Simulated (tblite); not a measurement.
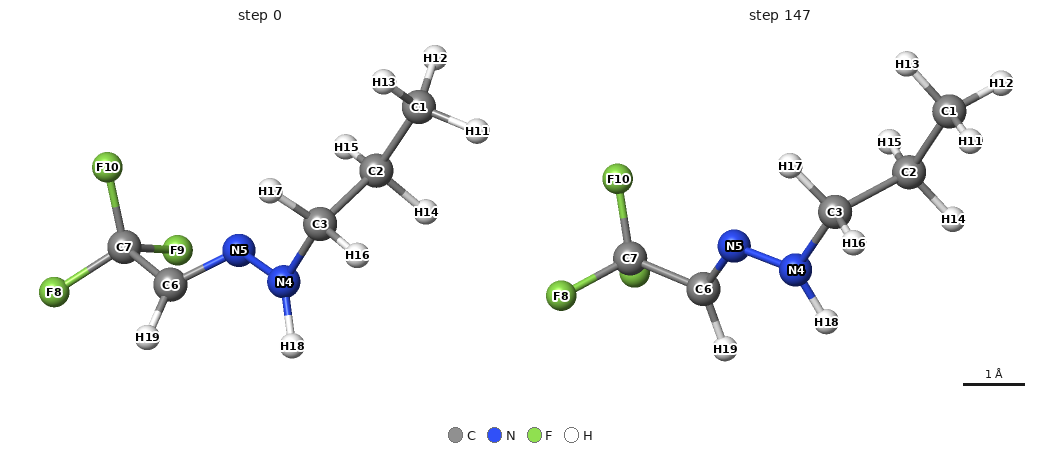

The structure of C5H9F3N2 before (left) and after (right) a relaxation, at one scale.

A ball-and-stick model, seen from a free direction.

Theory: GFN2-xTB geometry optimisation, gas phase in tblite. 

> What changed between the two?

Over 147 geometry steps the energy falls by 133.8 kJ/mol. The atom that moves furthest after the best rigid fit is H19 (1.48 Å). By element the largest moves are H 1.48 Å, F 1.10 Å, N 0.52 Å, C 0.37 Å. Some distances before and after: N4–N5 1.399 → 1.300 Å, N4–H18 1.072 → 1.020 Å, C7–F10 1.385 → 1.335 Å, C1–H12 1.131 → 1.087 Å. Bond angles that change, for instance: C6–C7–F9 104.9° → 111.5°, C6–C7–F10 107.6° → 113.8°, F8–C7–F9 111.4° → 105.3°. Among other motions, groups turn about C6–C7 by about 80°, C3–N4 by about 45°, N4–N5 by about 45°.

Run time: the GFN2-xTB geometry optimisation behind this (19 atoms in its input) took 0.97 s of wall time on one thread of AMD EPYC 9R45, with a peak memory of 0.18 GiB. The host was shared with other jobs.
